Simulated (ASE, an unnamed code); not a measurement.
# Localised basis functions on C(110) slab, H on the bottom face, stepped (81 atoms), part 2 of 2

Wanted: errors and times of a linear-scaling basis for C(110) slab, H on the bottom face, stepped (81 atoms). A setting counts as converged where the r.m.s. difference of forces stays under 1 % of the r.m.s. force.

unnamed code; Kohn-Sham DFT, r2SCAN+D3(BJ), PAW (set soft_2), plane waves.

The cell: 57 C and 24 H. Beside vacuum, support functions can miss their usual error bounds without a warning. The main run has no spin polarisation. Only the Γ point is sampled, in a cell whose shortest periodic width is 10 Å.

So far. Step 2 (Plane-wave single point): Between -21 and -10 eV lie 92 more states.

### Step 3. Distances and neighbours

These statistics describe the geometry on which the runs were made.

Normalised to the volume that the atoms fill. Pair distribution functions g(r), in bins of 0.2 Å:

```
r (Å)  total   C-C   C-H   H-H
 1.00   0.94  0.00  2.27  0.00
 1.20   0.51  0.00  1.22  0.00
 1.40   0.20  0.40  0.00  0.00
 1.60   2.44  4.93  0.00  0.00
 1.80   0.14  0.00  0.00  1.65
 2.00   0.36  0.00  0.08  3.75
 2.20   1.08  0.00  2.58  0.00
 2.40   0.74  0.93  0.06  2.98
 2.60   2.56  3.47  1.33  3.31
 2.80   0.90  0.07  2.08  0.00
 3.00   1.52  2.78  0.35  0.00
 3.20   0.11  0.00  0.27  0.00
 3.40   0.55  0.01  1.28  0.07
 3.60   0.59  0.85  0.11  1.48
 3.80   0.42  0.80  0.06  0.00
 4.00   0.73  0.47  0.93  1.21
 4.20   0.40  0.01  0.93  0.04
 4.40   1.63  1.91  0.99  3.07
 4.60   0.75  1.01  0.59  0.00
 4.80   0.03  0.02  0.05  0.00
 5.00   0.70  0.47  0.96  0.80
 5.20   0.69  0.76  0.60  0.71
 5.40   0.42  0.13  0.85  0.00
 5.60   0.39  0.67  0.13  0.00
 5.80   0.42  0.49  0.32  0.53
 6.00   0.12  0.01  0.27  0.05
 6.20   0.37  0.37  0.14  1.47
 6.40   0.63  0.55  0.77  0.46
```

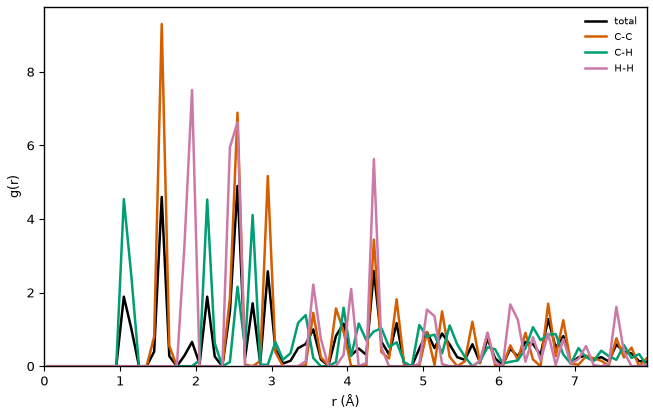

Pair distribution functions.

Bonds by pair of elements; cutoffs follow the first minimum of g(r), held within bounds set by covalent radii, and pairs that aren't listed don't count as bonded:

```
pair A-B  cutoff (Å)  bonds  mean length (Å)  spread (Å)  shortest (Å)  B about A  A about B
     C-C        1.85     87             1.54        0.03          1.48       3.05       3.05
     C-H        1.34     24             1.09        0.03          1.03      0.421          1
```

How many atoms have how many bonded neighbours:

```
element  mean   1  2   3   4
      C  3.47   0  6  18  33
      H     1  24  0   0   0
```

Bond angles (no mean is given where the spread exceeds 20°):

```
angle  count  mean (°)  spread (°)
C-C-C    186       109         1.6
C-C-H     72       110         2.1
```

Bond length by coordination (bonds to H left out):

```
element  coordination  atoms  mean bond length (Å)
      C             2      6                  1.54
      C             3     18                  1.54
      C             4     33                  1.54
```

Counting bonds as in the table, 58 % of C atoms have 4 and all H atoms have 1 bonded neighbour. The C-C-C angle averages 109° with a spread of 1.6°.

A closer look about C24, which has 2 bonded neighbours where the commonest count for C is 4: 9 atoms, nearest first, numbered in the order of the input, with positions taken from that point.

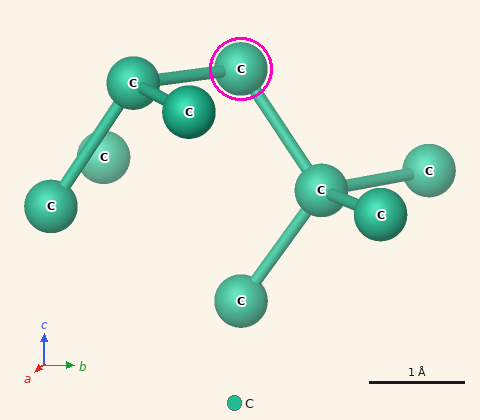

The atoms of the table, within 2.5 Å (arrows a, b, c point along x, y, z); some may hide others; the central atom is ringed.

```
atom      x      y      z  distance (Å)  bonds  Löwdin charge (e)     Fx     Fy  Fz (eV/Å)
 C24   0.00   0.00   0.00          0.00      2              -0.05   2.85  -3.27      -0.67
 C23   0.04   0.88  -1.26          1.53      4               0.05  -1.88   1.63       1.62
 C25   1.26  -0.88   0.05          1.54      3               0.02   0.14   4.84      -3.81
 C20  -0.01   0.00  -2.49          2.49      4              -0.09   0.83  -1.40      -0.42
 C28  -1.25   1.75  -1.26          2.49      3               0.00   0.35  -1.27      -1.62
 C13  -1.26  -1.76  -1.26          2.50      3               0.00   0.58  -2.67      -0.96
 C38   2.52  -0.01   0.02          2.52      2              -0.04  -2.79  -2.92      -1.00
 C41   1.29   1.79  -1.24          2.53      4               0.08  -0.25  -1.97       0.93
 C22   1.26  -1.77  -1.31          2.54      4               0.09   0.14  -2.62       3.60
```

The column of bonds counts only the pairs C-C within 1.85 Å, C-H within 1.34 Å; other neighbours, such as metal atoms beside each other in a compound, aren't counted, and periodic images can show an atom twice.

### Step 4. Support functions medium

The cell is solved in localised support functions.

This step: Kohn-Sham DFT, r2SCAN+D3(BJ), PAW (set soft_2), localised support functions (medium) (unnamed code).

Input file input.yaml:

```yaml
crystal:
  lattice:
    - [10.089, 0.0, 0.0]
    - [0.0, 10.701, 0.0]
    - [0.0, 0.0, 13.41223]
  atoms:
    [... the 81 atom lines of step 2 ...]
kpoints:
  mp_grid: { grid: [1, 1, 1] }
hamiltonian:
  xc: r2scan
  dispersion: d3bj
scf:
  occupations: { method: gaussian, width: 0.025 }
  eigensolver: { kind: { support_functions: { accuracy: medium } } }
  max_iter: 150
output:
  forces: true
  eigenvalues: true
```

Command:

```bash
dft run input.yaml --threads 8 --pin off --max-ram 15872MiB --backend cpu --events-out ev --progress --plain --runs-dir out
```

The log of the run:

```text
Warning: scf.eigensolver.kind.support_functions: disabling space-group detection — the functions' gradient is summed over unrotated k-points, so no spatial operation reduces the k-mesh or symmetrises the density; time reversal is kept, so that k and −k are solved as one point where they differ and the mesh holds both, and exact exchange and, on two spinor components, a DFT+U term hold to it where the run has them: [...]
[...]
settings of this run that can trade accuracy for cost: scf.eigensolver.kind.support_functions [...]
[...]
Crystal: 81 atoms, lattice volume = 1448.016 Å³
Basis set: ecut = 500 eV, 36759 PW (Γ), exchange–correlation on 225×240×360 points (27 copies of the dense FFT grid, shifted against one another)
Bands: 152, of which v1, the nominal top of the filled ones, is band 126 counted from 1 (125 counted from 0)
Symmetry: 1 space group operations
k-points: 1
[...]
SCF iter   1: F=—  HF=-14667.539410 eV  |F-HF|=—  |Δ(HF+E_count)|=         —  Δρ=6.70e-2  dr2=6.40e1  dr2_τ=1.40e1  ethr=1.00e-1
[...]
SCF iter  20: F=-14671.031650 eV  HF=-14671.031650 eV  |F-HF|=3.84e-7  |Δ(HF+E_count)|=   3.02e-6  Δρ=4.77e-6  dr2=6.94e-7  dr2_τ=2.93e-8  ethr=6.44e-10
SCF 1 converged in 20 iterations: F = -14671.032467 eV  dr2 = 6.94e-7
[...]
SCF converged after 20 iterations
Stability not checked: this state was not tested for a lower state beside it, because the mixer in use, unlike msr1, does not test its closes by its own steps (another_mixer; see scf.mixing.algorithm and scf.lower_state_search)
Free energy (F): -14671.032467 eV
[...]
Internal energy: -14671.032467 eV  (E = F + TS)
E sigma→0 (E₀):  -14671.032467 eV
Fermi energy:    -0.459359 eV
[...]
--- Forces (eV/Å), atoms counted from 1 ---
  atom   1  C      0.86984142    -4.60530342     1.85480202
  atom   2  C     -1.19282222     3.23289752     1.85116816
  atom   3  C      1.50736474    -2.50041336    -1.60490928
  atom   4  C     -0.57773810     4.47978015    -1.52297847
  atom   5  C     -0.42501184    -1.24860347     1.27270074
  atom   6  C      0.02150267     1.12072896     1.10500780
  atom   7  C      0.32157198    -0.87957382     1.54131334
  atom   8  C     -0.88672666     1.92293134     0.89303073
  atom   9  C      2.65967637    -3.20585817    -0.88744228
  atom  10  C     -0.35442516     5.55421042    -3.49835989
  atom  11  C      0.63583361    -2.51251040     0.64019510
  atom  12  C     -0.23375095     0.10436995     0.69309899
  atom  13  C      0.57873614    -2.67442067    -0.96075212
  atom  14  C     -0.31342316     5.27111139    -1.23785206
[...]
atom  80  H      0.06587340     1.14193767    -1.32977282
  atom  81  H      0.04814611     0.13512529     0.07808226
  max |Σ_I F_I| component: 4.34e-3 eV/Å
--- Band table (eV) ---
[...]
```

Run time: 2.1 min. Hardware: 8 threads of Arm Neoverse V1, shared host; peak memory 5.1 GiB; 17 min of CPU time.

The program notes that the band table was not solved further than the SCF left it and it switched symmetry off.

Keys that differ from the reference: support_functions.accuracy = "medium" and scf.max_iter = 150.

Forces differ from the reference by 1.7 meV/Å r.m.s., 0.091 % of their size, well within a tolerance of 1 %; the energy by -2.1 meV/atom. It took 2.1 min and 20 cycles; the reference's time can't be set against it, since the two runs asked for unlike analyses.

### Step 5. The ladder side by side

Differences are against the plane-wave reference (Kohn-Sham DFT, r2SCAN+D3(BJ), PAW (set soft_2), plane waves), whose r.m.s. force component is 1.87 eV/Å. Energies are set beside the reference only for runs with its functional, potentials and electron count. Times are for 8 threads of Arm Neoverse V1, shared host. The reference's time includes the DOS and grids, which some other runs skip.

```
                     run  Δ force, r.m.s. (meV/Å)  share of r.m.s. force (%)  Δ energy (meV/atom)  Δ gap (eV)  cycles     time  host memory (GiB)
               reference                        -                          -                    -           -      12     24 s                3.3
support functions medium                     1.71                     0.0914                -2.10           0      20  2.1 min                5.1
```

### Step 6. Results

```json
{
 "free energy per atom": "-181.1218 eV/atom",
 "r.m.s. force component": "1.866 eV/Å",
 "gap (highest filled to lowest empty level)": "0.3149 eV",
 "wall time of the 2 DFT runs": "2.5 min"
}
```

Against plane waves at 500 eV, the forces differ by 1.7 meV/Å (0.091 %) with support functions medium. At 81 atoms the run with support functions medium takes roughly 5.2 times the time of plane waves (whose run also made extra analyses, so the like-for-like ratio is larger), in 20 SCF cycles against 12. Differences between support functions and plane waves include what basis error the plane-wave run still has.

Between filled and empty levels lie 0.315 eV at Γ alone; the mesh holds the band edges only if they fold onto it, so the gap at this level can be narrower or closed, and states at the surface or the caps may set it. Counting bonds as in the table, 58 % of C atoms have 4 and all H atoms have 1 bonded neighbour.

Caveats: The geometry was built by rule, was displaced at random and isn't relaxed at this level: its force components are 1.9 eV/Å r.m.s. The slab bears a dipole and has periodic images along its normal, so a spurious field crosses the vacuum.

[Logs are printed without paths, hosts, clocks, repeated set-up lines and the standing remarks that a program may print on its own settings, such as how far it seeks lower states.]

[Hosts, paths, dates, database ids (printed as entryN), source tags and the programs' standing remarks are cut or masked in the printed files.]
